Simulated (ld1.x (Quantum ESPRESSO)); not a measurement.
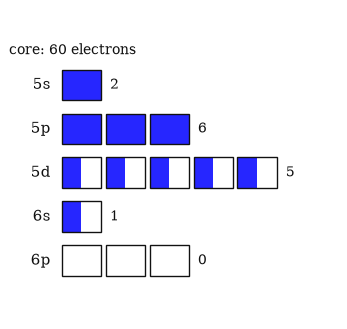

The valence shells of the reference configuration: a box for each of the 2l + 1 orbitals, shaded by the share of the shell that is filled, with the electron count at the right.

## Run report: W, pseudopotential generation (part 1 of 2)

System: tungsten (W, Z = 74), core [Kr] 4d10 4f14, reference valence 5s2 5p6 5d5 6s1 6p0, valence charge 14.
Method: ultrasoft potential, LDA (PZ), fully relativistic, made with ld1.x (Quantum ESPRESSO) 7.5.

**Input file**
```
 &input
   title='W', zed=74., rel=2, dft='PZ', iswitch=3,
   config='[Xe] 4f14 5d5 6s1 6p0', rel_dist='average',
   nld=5, rlderiv=2.30, eminld=-8.0, emaxld=5.0, deld=0.04
 /
 &inputp
   pseudotype=3, tm=.true., lloc=-1, rcloc=1.50,
   nlcc=.true., new_core_ps=.true., rcore=1.65,
   which_augfun='PSQ', rmatch_augfun_nc=.true.,
   file_pseudopw='W.UPF', file_wfcaegen='ae.wfc', file_wfcncgen='nc.wfc', file_beta='beta', file_chi='chi', file_wfcusgen='us.wfc'
 /
6
5S  1  0   2.00   0.00  1.75  2.00  0.0
6S  2  0   1.00   0.00  1.75  2.00  0.0
5P  2  1   6.00   0.00  1.65  1.98  0.0
6P  3  1   0.00   0.00  1.65  1.98  0.0
5D  3  2   5.00   0.00  1.80  2.10  0.0
5D  3  2   0.00   1.75  1.80  2.10  0.0
 &test
   configts(1)='5s2 5p6 5d5 6s1 6p0'
 /
```

**Input of the test run**
```
 &input
   title='W', zed=74., rel=2, dft='PZ', iswitch=2,
   config='[Xe] 4f14 5d5 6s1 6p0', rel_dist='average'
 /
 &test
   file_pseudo='W.UPF', nconf=8,
   configts(1)='5s2 5p6 5d5 6s1 6p0',
   configts(2)='5s2 5p6 5d4 6s2 6p0',
   configts(3)='5s2 5p6 5d4 6s1 6p0',
   configts(4)='5s2 5p6 5d4 6s0 6p0',
   configts(5)='5s2 5p6 5d3 6s2 6p0',
   configts(6)='5s2 5p6 5d5 6s0 6p0',
   configts(7)='5s2 5p5 5d4 6s2 6p0',
   configts(8)='5s2 5p6 5d4 6s1 6p1'
 /
```

Run as:
```bash
ld1.x < W.in > W.out
```

**The program's output**
```
     Program LD1 v.7.5
     --------------------------- All-electron run ----------------------------

     W
     dirac relativistic calculation

     atomic number is 74.00
     dft =PZ   lsd =0 sic =0 latt =0  beta=0.20 tr2=1.0E-14
     Exchange-correlation= PZ
                           (   1   1   0   0   0   0   0)
     mesh =1273 r(mesh) =  99.08072 a.u. xmin = -7.00 dx = 0.01250
     1 Ry =  13.60569312 eV, c = 137.03599908

     n l j   nl                  e(Ry)          e(Ha)          e(eV)
     Spin orbit split results
     1 0 0.5 1S 1( 2.00)     -5096.3724     -2548.1862    -69339.6788
     2 0 0.5 2S 1( 2.00)      -878.9926      -439.4963    -11959.3037
     2 1 0.5 2P 1( 2.00)      -840.7678      -420.3839    -11439.2293
     2 1 1.5 2P 1( 4.00)      -741.4414      -370.7207    -10087.8245
     3 0 0.5 3S 1( 2.00)      -202.2783      -101.1391     -2752.1358
     3 1 0.5 3P 1( 2.00)      -185.2288       -92.6144     -2520.1656
     3 1 1.5 3P 1( 4.00)      -163.7567       -81.8783     -2228.0229
     4 0 0.5 4S 1( 2.00)       -41.5650       -20.7825      -565.5203
     4 1 0.5 4P 1( 2.00)       -34.4980       -17.2490      -469.3694
     4 1 1.5 4P 1( 4.00)       -29.5041       -14.7520      -401.4236
     3 2 1.5 3D 1( 4.00)      -134.9691       -67.4845     -1836.3479
     3 2 2.5 3D 1( 6.00)      -130.2961       -65.1480     -1772.7686
     5 0 0.5 5S 1( 2.00)        -5.6744        -2.8372       -77.2039
     5 1 0.5 5P 1( 2.00)        -3.5795        -1.7897       -48.7009
     5 1 1.5 5P 1( 4.00)        -2.8557        -1.4279       -38.8542
     4 2 1.5 4D 1( 4.00)       -17.8801        -8.9400      -243.2711
     4 2 2.5 4D 1( 6.00)       -16.9599        -8.4800      -230.7517
     4 3 2.5 4F 1( 6.00)        -2.4018        -1.2009       -32.6778
     4 3 3.5 4F 1( 8.00)        -2.2371        -1.1185       -30.4369
     5 2 1.5 5D 1( 2.00)        -0.2900        -0.1450        -3.9452
     5 2 2.5 5D 1( 3.00)        -0.2407        -0.1203        -3.2744
     6 0 0.5 6S 1( 1.00)        -0.3953        -0.1976        -5.3778
     6 1 0.5 6P 1( 0.00)        -0.1165        -0.0583        -1.5851
     6 1 1.5 6P 1( 0.00)        -0.0842        -0.0421        -1.1457
     Averaged results
     1 0     1S 1( 2.00)     -5096.3724     -2548.1862    -69339.6788
     2 0     2S 1( 2.00)      -878.9926      -439.4963    -11959.3037
     2 1     2P 1( 6.00)      -774.5502      -387.2751    -10538.2928
     3 0     3S 1( 2.00)      -202.2783      -101.1391     -2752.1358
     3 1     3P 1( 6.00)      -170.9140       -85.4570     -2325.4038
     4 0     4S 1( 2.00)       -41.5650       -20.7825      -565.5203
     4 1     4P 1( 6.00)       -31.1687       -15.5844      -424.0722
     3 2     3D 1(10.00)      -132.1653       -66.0826     -1798.2003
     5 0     5S 1( 2.00)        -5.6744        -2.8372       -77.2039
     5 1     5P 1( 6.00)        -3.0970        -1.5485       -42.1364
     4 2     4D 1(10.00)       -17.3280        -8.6640      -235.7595
     4 3     4F 1(14.00)        -2.3077        -1.1538       -31.3973
     5 2     5D 1( 5.00)        -0.2604        -0.1302        -3.5427
     6 0     6S 1( 1.00)        -0.3953        -0.1976        -5.3778
     6 1     6P 1( 0.00)        -0.0950        -0.0475        -1.2921

     final scf error:  1.8E-15 reached in  27 iterations

     Etot =  -32312.741192 Ry,  -16156.370596 Ha, -439637.240617 eV

     Ekin =   36404.586126 Ry,   18202.293063 Ha,  495309.627098 eV
     Encl =  -80748.407388 Ry,  -40374.203694 Ha,-1098638.051085 eV
     Eh   =   12662.350056 Ry,    6331.175028 Ha,  172280.049076 eV
     Exc  =    -631.269986 Ry,    -315.634993 Ha,   -8588.865706 eV

     normalization and overlap integrals

     s(1S/1S) =  1.000000  <r> =   0.0184  <r2> =    0.0005  r(max) =   0.0115
     s(2S/2S) =  1.000000  <r> =   0.0770  <r2> =    0.0071  r(max) =   0.0661
     s(2P/2P) =  1.000000  <r> =   0.0637  <r2> =    0.0050  r(max) =   0.0496
     s(2P/2P) =  1.000000  <r> =   0.0716  <r2> =    0.0062  r(max) =   0.0555
     s(3S/3S) =  1.000000  <r> =   0.2007  <r2> =    0.0462  r(max) =   0.1865
     s(3P/3P) =  1.000000  <r> =   0.1907  <r2> =    0.0424  r(max) =   0.1731
     s(3P/3P) =  1.000000  <r> =   0.2054  <r2> =    0.0490  r(max) =   0.1889
     s(4S/4S) =  1.000000  <r> =   0.4497  <r2> =    0.2286  r(max) =   0.4204
     s(4P/4P) =  1.000000  <r> =   0.4547  <r2> =    0.2356  r(max) =   0.4204
     s(4P/4P) =  1.000000  <r> =   0.4882  <r2> =    0.2714  r(max) =   0.4531
     s(3D/3D) =  1.000000  <r> =   0.1797  <r2> =    0.0379  r(max) =   0.1471
     s(3D/3D) =  1.000000  <r> =   0.1843  <r2> =    0.0398  r(max) =   0.1508
     s(5S/5S) =  1.000000  <r> =   1.0688  <r2> =    1.2853  r(max) =   0.9593
     s(5P/5P) =  1.000000  <r> =   1.1801  <r2> =    1.5815  r(max) =   1.0340
     s(5P/5P) =  1.000000  <r> =   1.2884  <r2> =    1.8882  r(max) =   1.1145
     s(4D/4D) =  1.000000  <r> =   0.5049  <r2> =    0.2958  r(max) =   0.4475
     s(4D/4D) =  1.000000  <r> =   0.5164  <r2> =    0.3093  r(max) =   0.4588
     s(4F/4F) =  1.000000  <r> =   0.6033  <r2> =    0.4577  r(max) =   0.4257
     s(4F/4F) =  1.000000  <r> =   0.6131  <r2> =    0.4737  r(max) =   0.4310
     s(5D/5D) =  1.000000  <r> =   2.1158  <r2> =    5.5540  r(max) =   1.4858
     s(5D/5D) =  1.000000  <r> =   2.2370  <r2> =    6.2573  r(max) =   1.5425
     s(6S/6S) =  1.000000  <r> =   3.2520  <r2> =   12.1132  r(max) =   2.7073
     s(6P/6P) =  1.000000  <r> =   4.5816  <r2> =   24.6593  r(max) =   3.6090
     s(6P/6P) =  1.000000  <r> =   5.1427  <r2> =   31.1400  r(max) =   4.0387

     ------------------------ End of All-electron run ------------------------

     --------------------- Generating US pseudopotential ---------------------

      Generating local potential from pseudized AE potential:
      Matching radius rcloc =   1.5000

      Local pseudo, rcloc= 1.486 Estimated cut-off energy=    11.38 Ry

      Computing core charge for nlcc:

       r > 1.66 : true rho core
      Core charge pseudized with two Bessel functions
      Integrated core pseudo-charge :   2.87

     Fully relativistic calculation: |psi|^2

     Wfc 5S LC norm =  0.99957165 SC norm =  0.00042826 missing  0.00000009

     Wfc 6S LC norm =  0.99995496 SC norm =  0.00004210 missing  0.00000294

     Wfc 5P LC norm =  0.99964920 SC norm =  0.00035068 missing  0.00000012

     Wfc 5P LC norm =  0.99970275 SC norm =  0.00029654 missing  0.00000071

     Wfc 6P LC norm =  0.99997888 SC norm =  0.00002023 missing  0.00000089

     Wfc 6P LC norm =  0.99998343 SC norm =  0.00001360 missing  0.00000297

     Wfc 5D LC norm =  0.99988169 SC norm =  0.00011823 missing  0.00000008

     Wfc 5D LC norm =  0.99989300 SC norm =  0.00010028 missing  0.00000672
      Wfc-us  5S rcutus= 2.006  Estimated cut-off energy=    14.29 Ry
      Wfc-us  6S rcutus= 2.006  Estimated cut-off energy=    29.10 Ry
      Wfc-us  5P rcutus= 1.956  Estimated cut-off energy=    22.57 Ry
      Wfc-us  5P rcutus= 1.956  Estimated cut-off energy=    22.17 Ry
      Wfc-us  6P rcutus= 1.956  Estimated cut-off energy=    41.97 Ry
      Wfc-us  6P rcutus= 1.956  Estimated cut-off energy=    40.40 Ry
      Wfc-us  5D rcutus= 2.108  Estimated cut-off energy=    25.74 Ry
      Wfc-us  5D rcutus= 2.108  Estimated cut-off energy=    25.63 Ry
      Wfc-us  5D rcutus= 2.108  Estimated cut-off energy=    41.68 Ry
      Wfc-us  5D rcutus= 2.108  Estimated cut-off energy=    40.10 Ry

     Q pseudized with Bessel functions
     Expected ecutrho=     139.9950 due to l1=  1   l2=  2

     ------------------- End of pseudopotential generation -------------------

     --------------------------- All-electron run ----------------------------

     W
     dirac relativistic calculation

     atomic number is 74.00
     dft =PZ   lsd =0 sic =0 latt =0  beta=0.20 tr2=1.0E-14
     Exchange-correlation= PZ
                           (   1   1   0   0   0   0   0)
     mesh =1273 r(mesh) =  99.08072 a.u. xmin = -7.00 dx = 0.01250
     1 Ry =  13.60569312 eV, c = 137.03599908

     n l j   nl                  e(Ry)          e(Ha)          e(eV)
     Spin orbit split results
     1 0 0.5 1S 1( 2.00)     -5096.3724     -2548.1862    -69339.6788
     2 0 0.5 2S 1( 2.00)      -878.9926      -439.4963    -11959.3037
     2 1 0.5 2P 1( 2.00)      -840.7678      -420.3839    -11439.2293
     2 1 1.5 2P 1( 4.00)      -741.4414      -370.7207    -10087.8245
     3 0 0.5 3S 1( 2.00)      -202.2783      -101.1391     -2752.1358
     3 1 0.5 3P 1( 2.00)      -185.2288       -92.6144     -2520.1656
     3 1 1.5 3P 1( 4.00)      -163.7567       -81.8783     -2228.0229
     4 0 0.5 4S 1( 2.00)       -41.5650       -20.7825      -565.5203
     4 1 0.5 4P 1( 2.00)       -34.4980       -17.2490      -469.3694
     4 1 1.5 4P 1( 4.00)       -29.5041       -14.7520      -401.4236
     3 2 1.5 3D 1( 4.00)      -134.9691       -67.4845     -1836.3479
     3 2 2.5 3D 1( 6.00)      -130.2961       -65.1480     -1772.7686
     5 0 0.5 5S 1( 2.00)        -5.6744        -2.8372       -77.2039
     5 1 0.5 5P 1( 2.00)        -3.5795        -1.7897       -48.7009
     5 1 1.5 5P 1( 4.00)        -2.8557        -1.4279       -38.8542
     4 2 1.5 4D 1( 4.00)       -17.8801        -8.9400      -243.2711
     4 2 2.5 4D 1( 6.00)       -16.9599        -8.4800      -230.7517
     4 3 2.5 4F 1( 6.00)        -2.4018        -1.2009       -32.6778
     4 3 3.5 4F 1( 8.00)        -2.2371        -1.1185       -30.4369
     5 2 1.5 5D 1( 2.00)        -0.2900        -0.1450        -3.9452
     5 2 2.5 5D 1( 3.00)        -0.2407        -0.1203        -3.2744
     6 0 0.5 6S 1( 1.00)        -0.3953        -0.1976        -5.3778
     6 1 0.5 6P 1( 0.00)        -0.1165        -0.0583        -1.5851
     6 1 1.5 6P 1( 0.00)        -0.0842        -0.0421        -1.1457
     Averaged results
     1 0     1S 1( 2.00)     -5096.3724     -2548.1862    -69339.6788
     2 0     2S 1( 2.00)      -878.9926      -439.4963    -11959.3037
     2 1     2P 1( 6.00)      -774.5502      -387.2751    -10538.2928
     3 0     3S 1( 2.00)      -202.2783      -101.1391     -2752.1358
     3 1     3P 1( 6.00)      -170.9140       -85.4570     -2325.4038
     4 0     4S 1( 2.00)       -41.5650       -20.7825      -565.5203
     4 1     4P 1( 6.00)       -31.1687       -15.5844      -424.0722
     3 2     3D 1(10.00)      -132.1653       -66.0826     -1798.2003
     5 0     5S 1( 2.00)        -5.6744        -2.8372       -77.2039
     5 1     5P 1( 6.00)        -3.0970        -1.5485       -42.1364
     4 2     4D 1(10.00)       -17.3280        -8.6640      -235.7595
     4 3     4F 1(14.00)        -2.3077        -1.1538       -31.3973
     5 2     5D 1( 5.00)        -0.2604        -0.1302        -3.5427
     6 0     6S 1( 1.00)        -0.3953        -0.1976        -5.3778
     6 1     6P 1( 0.00)        -0.0950        -0.0475        -1.2921

     final scf error:  1.8E-15 reached in  27 iterations

     Etot =  -32312.741192 Ry,  -16156.370596 Ha, -439637.240617 eV

     Ekin =   36404.586126 Ry,   18202.293063 Ha,  495309.627098 eV
     Encl =  -80748.407388 Ry,  -40374.203694 Ha,-1098638.051085 eV
     Eh   =   12662.350056 Ry,    6331.175028 Ha,  172280.049076 eV
     Exc  =    -631.269986 Ry,    -315.634993 Ha,   -8588.865706 eV

     normalization and overlap integrals

     s(1S/1S) =  1.000000  <r> =   0.0184  <r2> =    0.0005  r(max) =   0.0115
     s(2S/2S) =  1.000000  <r> =   0.0770  <r2> =    0.0071  r(max) =   0.0661
     s(2P/2P) =  1.000000  <r> =   0.0637  <r2> =    0.0050  r(max) =   0.0496
     s(2P/2P) =  1.000000  <r> =   0.0716  <r2> =    0.0062  r(max) =   0.0555
     s(3S/3S) =  1.000000  <r> =   0.2007  <r2> =    0.0462  r(max) =   0.1865
     s(3P/3P) =  1.000000  <r> =   0.1907  <r2> =    0.0424  r(max) =   0.1731
     s(3P/3P) =  1.000000  <r> =   0.2054  <r2> =    0.0490  r(max) =   0.1889
     s(4S/4S) =  1.000000  <r> =   0.4497  <r2> =    0.2286  r(max) =   0.4204
     s(4P/4P) =  1.000000  <r> =   0.4547  <r2> =    0.2356  r(max) =   0.4204
     s(4P/4P) =  1.000000  <r> =   0.4882  <r2> =    0.2714  r(max) =   0.4531
     s(3D/3D) =  1.000000  <r> =   0.1797  <r2> =    0.0379  r(max) =   0.1471
     s(3D/3D) =  1.000000  <r> =   0.1843  <r2> =    0.0398  r(max) =   0.1508
     s(5S/5S) =  1.000000  <r> =   1.0688  <r2> =    1.2853  r(max) =   0.9593
     s(5P/5P) =  1.000000  <r> =   1.1801  <r2> =    1.5815  r(max) =   1.0340
     s(5P/5P) =  1.000000  <r> =   1.2884  <r2> =    1.8882  r(max) =   1.1145
     s(4D/4D) =  1.000000  <r> =   0.5049  <r2> =    0.2958  r(max) =   0.4475
     s(4D/4D) =  1.000000  <r> =   0.5164  <r2> =    0.3093  r(max) =   0.4588
     s(4F/4F) =  1.000000  <r> =   0.6033  <r2> =    0.4577  r(max) =   0.4257
     s(4F/4F) =  1.000000  <r> =   0.6131  <r2> =    0.4737  r(max) =   0.4310
     s(5D/5D) =  1.000000  <r> =   2.1158  <r2> =    5.5540  r(max) =   1.4858
     s(5D/5D) =  1.000000  <r> =   2.2370  <r2> =    6.2573  r(max) =   1.5425
     s(6S/6S) =  1.000000  <r> =   3.2520  <r2> =   12.1132  r(max) =   2.7073
     s(6P/6P) =  1.000000  <r> =   4.5816  <r2> =   24.6593  r(max) =   3.6090
     s(6P/6P) =  1.000000  <r> =   5.1427  <r2> =   31.1400  r(max) =   4.0387

     ------------------------ End of All-electron run ------------------------

     Computing logarithmic derivative in   2.28692
     Computing logarithmic derivative in   2.28692
     Computing the partial wave expansion
     R is outside the sphere for l=    0 j= 0.50
     R is outside the sphere for l=    0 j= 0.50
     R is outside the sphere for l=    1 j= 0.50
     R is outside the sphere for l=    1 j= 0.50
     R is outside the sphere for l=    1 j= 1.50
     R is outside the sphere for l=    1 j= 1.50
     R is outside the sphere for l=    2 j= 1.50
     R is outside the sphere for l=    2 j= 1.50
     R is outside the sphere for l=    2 j= 2.50
     R is outside the sphere for l=    2 j= 2.50

     ---------------------- Testing the pseudopotential ----------------------

     W
     dirac relativistic calculation

     atomic number is 74.00   valence charge is 14.00
     dft =PZ   lsd =0 sic =0 latt =0  beta=0.20 tr2=1.0E-14
     mesh =1273 r(mesh) =  99.08072 xmin = -7.00 dx = 0.01250

     n l  j  nl             e AE (Ry)       e PS (Ry)    De AE-PS (Ry)
     1 0 0.5 5S   1( 2.00)       -5.67438       -5.67438       -0.00000
     2 1 0.5 5P   1( 2.00)       -3.57945       -3.57945       -0.00000
     2 1 1.5 5P   1( 4.00)       -2.85573       -2.85573        0.00000
     3 2 1.5 5D   1( 2.00)       -0.28997       -0.28997       -0.00000
     3 2 2.5 5D   1( 3.00)       -0.24066       -0.24066        0.00000
     2 0 0.5 6S   1( 1.00)       -0.39526       -0.39526        0.00000
     3 1 0.5 6P   1( 0.00)       -0.11650       -0.11650       -0.00000
     3 1 1.5 6P   1( 0.00)       -0.08420       -0.08420       -0.00000

     eps = 7.6E-15  iter =  3

     Etot =  -32312.741192 Ry,  -16156.370596 Ha, -439637.240617 eV
     Etotps =  -140.758528 Ry,     -70.379264 Ha,   -1915.117342 eV

     Ekin =      39.843103 Ry,      19.921551 Ha,     542.093030 eV
     Encl =    -290.057332 Ry,    -145.028666 Ha,   -3946.431045 eV
     Ehrt =     109.564405 Ry,      54.782202 Ha,    1490.699668 eV
     Ecxc =     -20.067985 Ry,     -10.033993 Ha,    -273.038848 eV
     (Ecc =      -2.997906 Ry,      -1.498953 Ha,     -40.788596 eV)
     Epseu=      19.959281 Ry,       9.979641 Ha,     271.559852 eV

     ---------------------- End of pseudopotential test ----------------------
```

**Output of the test run (extracts)**
```
     ---------------------- Testing the pseudopotential ----------------------

     W
     dirac relativistic calculation

     atomic number is 74.00   valence charge is 14.00
     dft =PZ   lsd =0 sic =0 latt =0  beta=0.20 tr2=1.0E-14
     mesh =1273 r(mesh) =  99.08072 xmin = -7.00 dx = 0.01250

     n l  j  nl             e AE (Ry)       e PS (Ry)    De AE-PS (Ry)
     1 0 0.5 5S   1( 2.00)       -5.67438       -5.67438       -0.00000
     2 1 0.5 5P   1( 2.00)       -3.57945       -3.57945       -0.00000
     2 1 1.5 5P   1( 4.00)       -2.85573       -2.85573        0.00000
     3 2 1.5 5D   1( 2.00)       -0.28997       -0.28997       -0.00000
     3 2 2.5 5D   1( 3.00)       -0.24066       -0.24066        0.00000
     2 0 0.5 6S   1( 1.00)       -0.39526       -0.39526        0.00000
     3 1 0.5 6P   1( 0.00)       -0.11650       -0.11650       -0.00000
     3 1 1.5 6P   1( 0.00)       -0.08420       -0.08420       -0.00000

     eps = 7.6E-15  iter =  3

     Etot =  -32312.741192 Ry,  -16156.370596 Ha, -439637.240616 eV
     Etotps =  -140.758528 Ry,     -70.379264 Ha,   -1915.117342 eV

     Ekin =      39.843103 Ry,      19.921551 Ha,     542.093030 eV
     Encl =    -290.057332 Ry,    -145.028666 Ha,   -3946.431045 eV
     Ehrt =     109.564405 Ry,      54.782202 Ha,    1490.699668 eV
     Ecxc =     -20.067985 Ry,     -10.033993 Ha,    -273.038848 eV
     (Ecc =      -2.997906 Ry,      -1.498953 Ha,     -40.788596 eV)
     Epseu=      19.959281 Ry,       9.979641 Ha,     271.559853 eV

     ---------------------- End of pseudopotential test ----------------------

     ---------------------- Testing the pseudopotential ----------------------

     W
     dirac relativistic calculation

     atomic number is 74.00   valence charge is 14.00
     dft =PZ   lsd =0 sic =0 latt =0  beta=0.20 tr2=1.0E-14
     mesh =1273 r(mesh) =  99.08072 xmin = -7.00 dx = 0.01250

     n l  j  nl             e AE (Ry)       e PS (Ry)    De AE-PS (Ry)
     1 0 0.5 5S   1( 2.00)       -5.81446       -5.81082       -0.00364
     2 1 0.5 5P   1( 2.00)       -3.71421       -3.71274       -0.00146
     2 1 1.5 5P   1( 4.00)       -2.98485       -2.98331       -0.00154
     3 2 1.5 5D   1( 1.60)       -0.37745       -0.37878        0.00133
     3 2 2.5 5D   1( 2.40)       -0.32342       -0.32500        0.00158
     2 0 0.5 6S   1( 2.00)       -0.43466       -0.43318       -0.00148
     3 1 0.5 6P   1( 0.00)       -0.13595       -0.13833        0.00238
     3 1 1.5 6P   1( 0.00)       -0.09834       -0.09948        0.00115

     eps = 3.9E-15  iter = 16

     Etot =  -32312.854432 Ry,  -16156.427216 Ha, -439638.781336 eV
     Etotps =  -140.870362 Ry,     -70.435181 Ha,   -1916.638918 eV
     dEtot_ae =      -0.113241 Ry
     dEtot_ps =      -0.111834 Ry,   Delta E=      -0.001407 Ry

     Ekin =      41.618641 Ry,      20.809321 Ha,     566.250462 eV
     Encl =    -288.324611 Ry,    -144.162305 Ha,   -3922.856175 eV
     Ehrt =     108.010205 Ry,      54.005103 Ha,    1469.553705 eV
     Ecxc =     -19.867503 Ry,      -9.933751 Ha,    -270.311145 eV
     (Ecc =      -2.997906 Ry,      -1.498953 Ha,     -40.788596 eV)
     Epseu=      17.692905 Ry,       8.846452 Ha,     240.724234 eV

     ---------------------- End of pseudopotential test ----------------------
```

(Continued in part 2.) Outcome of the run: generated, but the overlap operator is not positive, so unusable; the Bessel test doesn't meet the 6s level.

Timing: the calculation behind this needed 2.7 s of wall time on one thread (processor not recorded).
